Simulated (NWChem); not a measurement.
Energy and gradient calculation of CH7BSi2

System: CH7BSi2.
Method: PBE0/def2-SVP, RKS (NWChem 7.3.0).

The geometry comes from this level: PBE0-D4/def2-TZVP.

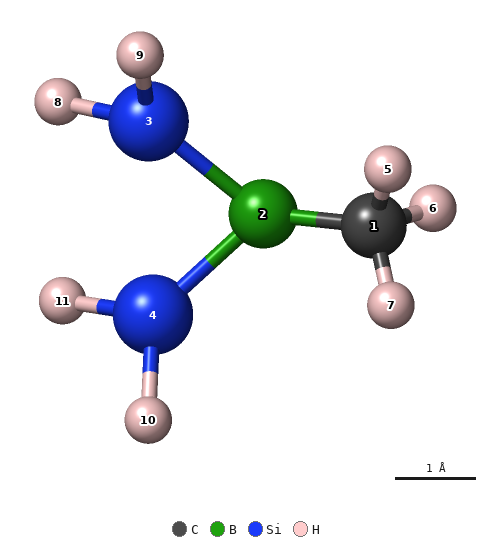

The structure as given in the input (ball-and-stick view, seen at a tilt; atoms are numbered from 1 in the order of the input). Bond lengths as drawn: B–C 1.57 Å, B–Si 1.91 Å, C–H 1.09 to 1.10 Å and H–Si 1.48 to 1.49 Å.

Summary:

| quantity | value |
| --- | --- |
| outcome | converged |
| total energy | −645.518405 hartree |
| largest force | 0.292 eV/Å |
| hardware | 1 thread of AMD EPYC 7571, 16 GiB of memory available, shared host |
| wall time | 47 s |
| peak memory | 0.12 GiB |

The input:
```python
from ase import Atoms
from ase.calculators.nwchem import NWChem

atoms = Atoms('CBSiSiHHHHHHH', positions=[
    [-0.263900, 1.793500, 0.099500],
    [-0.450600, 0.243000, -0.016600],
    [0.018800, -1.148600, 1.199400],
    [0.210300, -0.982900, -1.318800],
    [0.165600, 2.121800, 1.048800],
    [-1.271300, 2.229100, 0.051100],
    [0.301000, 2.238000, -0.723000],
    [-0.479200, -2.541300, 1.107000],
    [0.876900, -0.975400, 2.403900],
    [1.239000, -0.662800, -2.346600],
    [-0.281200, -2.371200, -1.484200],
])

calc = NWChem(
    label='mol',
    theory='dft',
    memory='2200 mb',
    basis='def2-SVP',
    basispar='spherical bse',
    dft={'xc': 'pbe0', 'mult': '1', 'grid': 'fine', 'convergence': 'energy 1e-08', 'iterations': '100', 'mulliken': None, 'print': 'low'},
)
atoms.calc = calc

forces = atoms.get_forces()
e = atoms.get_potential_energy()
print(f"E = {e:.6f} eV")
print("forces (eV/A):")
for s, f in zip(atoms.symbols, forces):
    print(f"{s:2s} {f[0]:10.5f} {f[1]:10.5f} {f[2]:10.5f}")
```

File mol.nwi:
```
title "mol"

permanent_dir mol

scratch_dir mol

start mol

geometry units angstrom nocenter noautosym noautoz
  C  -2.6390000000000002e-01 1.7935000000000001e+00 9.9500000000000005e-02
  B  -4.5060000000000000e-01 2.4299999999999999e-01 -1.6600000000000000e-02
  Si 1.8800000000000001e-02 -1.1486000000000001e+00 1.1994000000000000e+00
  Si 2.1029999999999999e-01 -9.8290000000000000e-01 -1.3188000000000000e+00
  H  1.6560000000000000e-01 2.1217999999999999e+00 1.0488000000000000e+00
  H  -1.2713000000000001e+00 2.2290999999999999e+00 5.1100000000000000e-02
  H  3.0099999999999999e-01 2.2380000000000000e+00 -7.2299999999999998e-01
  H  -4.7920000000000001e-01 -2.5413000000000001e+00 1.1070000000000000e+00
  H  8.7690000000000001e-01 -9.7540000000000004e-01 2.4039000000000001e+00
  H  1.2390000000000001e+00 -6.6279999999999994e-01 -2.3466000000000000e+00
  H  -2.8120000000000001e-01 -2.3712000000000000e+00 -1.4842000000000000e+00
end

memory 2200 mb

basis spherical bse noprint
   * library def2-SVP
end

dft
  xc pbe0
  mult 1
  grid fine
  convergence energy 1e-08
  iterations 100
  mulliken
  print low
end

task dft gradient
```

Command:
```bash
export ASE_NWCHEM_COMMAND="nwchem PREFIX.nwi > PREFIX.nwo"
python run.py
```

Log:
```
E = -17565.450506 eV
forces (eV/A):
C     0.02103   -0.14105   -0.00509
B    -0.10593    0.04067   -0.00370
Si   -0.01270    0.01836    0.04438
Si   -0.00365    0.02191   -0.04242
H     0.10696    0.08634    0.25325
H    -0.24976    0.09246   -0.01316
H     0.14486    0.11950   -0.22343
H    -0.04911   -0.13930    0.00381
H     0.09071    0.01244    0.10110
H     0.10449    0.02453   -0.08500
H    -0.04690   -0.13591   -0.02972
```

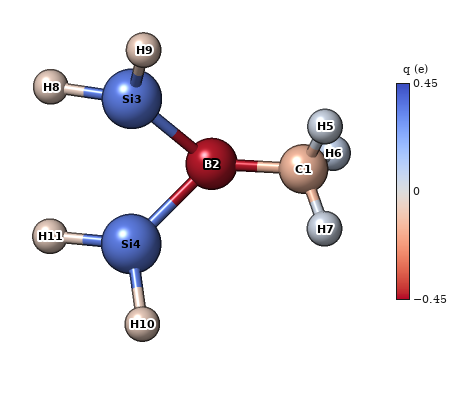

Löwdin charges, as the colour of each atom (ball-and-stick view, seen at a tilt; atoms are numbered from 1 in the order of the input). By element: C −0.14, B −0.43, Si +0.34 and H −0.07 to +0.07 e.
